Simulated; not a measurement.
## Sc2CF2 MXene under Ta2CO2 MXene, AA': dipole of the cell against applied field, fitted and tested on a withheld row

System: Sc2CF2 MXene under Ta2CO2 MXene, AA', 2 F, 2 Sc, 2 C, 2 O and 2 Ta in the cell. Cell as run: a = 3.169, b = 3.169, c = 29.846 Å, angles 90.0, 90.0, 120.0°, 10 atoms. From the study “Stack of Sc2CF2 MXene under Ta2CO2 MXene, upper layer turned by 180° in a perpendicular field”.

Method: plane-wave DFT, PBE-D3(BJ), built-in PAW; response to a field along the normal, atoms held. The program's warnings: vacuum below Fermi and xc potential rough in thin density. There is no gap over 0.03 eV, with or without the field. The main runs have no spin polarisation; a magnetic state could lie lower and would change these results. Spin-orbit coupling is left out, which matters for the bands of elements this heavy.

Results; the value marked ? is withheld:

| applied field (V/Å) | dipole of the cell (e·Å) |
| --- | --- |
| -0.05 | -0.0485 |
| 0 | ? |
| 0.05 | 0.0099 |
| 0.1 | 0.0390 |
| 0.2 | 0.0964 |
| 0.3 | 0.1516 |

Q: Choose a law, fit it, and give the withheld dipole of the cell (applied field = 0 V/Å).

**Law.** In a weak field the induced dipole is proportional to the field, so the points should lie on a straight line whose intercept is the permanent dipole. In symbols, p = c0 + c1 F, with dipole of the cell in e·Å.

**Fit.** Least squares on 5 rows: the means are 0.12 for F and 0.04968 for the value; the sums about the means are Sxx = 0.073 and Sxy = 0.041772. So c1 = Sxy/Sxx = 0.572219 and c0 = 0.04968 − c1 × 0.12 = -0.018986.

| applied field (V/Å) | computed | fit | computed − fit |
| --- | --- | --- | --- |
| -0.05 | -0.0485 | -0.04760 | -0.00090 |
| 0.05 | 0.0099 | 0.00962 | 0.00028 |
| 0.1 | 0.0390 | 0.03824 | 0.00076 |
| 0.2 | 0.0964 | 0.09546 | 0.00094 |
| 0.3 | 0.1516 | 0.15268 | -0.00108 |

The slope, 0.572 e Å²/V, is the response of the cell; times 14.40 eV Å it is a polarisability volume α of 8.24 Å³. Over the cell's area of 8.699 Å², 4πα/A = 11.9 Å, which in a slab model is d (1 − 1/ε).

**Prediction.** At applied field = 0 V/Å the law predicts -0.01899 e·Å. The computed value is -0.0192 e·Å, 0.00021 below the prediction. The row lies between fitted rows, so this is an interpolation. The miss is smaller than the rms residual of the fit, 0.00084.

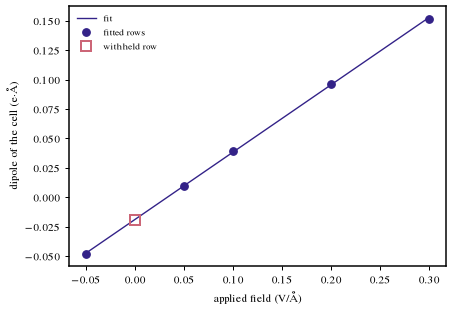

The rows, the fitted law and the withheld row.

Wall times in the study that this comes from, which may hold more runs than are used here (PBE-D3(BJ), ScTaCOF, 10 atoms, k-mesh 18×18×1, cutoff 420 eV), all on 4 threads of Arm Neoverse V2, shared host:

| run | runs | wall time |
| --- | --- | --- |
| SCF, bands and DOS | 2 | 47 to 56 s each |
| SCF and bands | 4 | 30 to 31 s each |

[Hosts, paths, dates, database ids (printed as entryN), source tags and the programs' standing remarks are cut or masked in the printed files.]

[Maps of the electrostatic potential energy from the program leave out the sawtooth potential of an applied field or a dipole correction, so their vacuum need not be flat; planar profiles and work functions include it.]
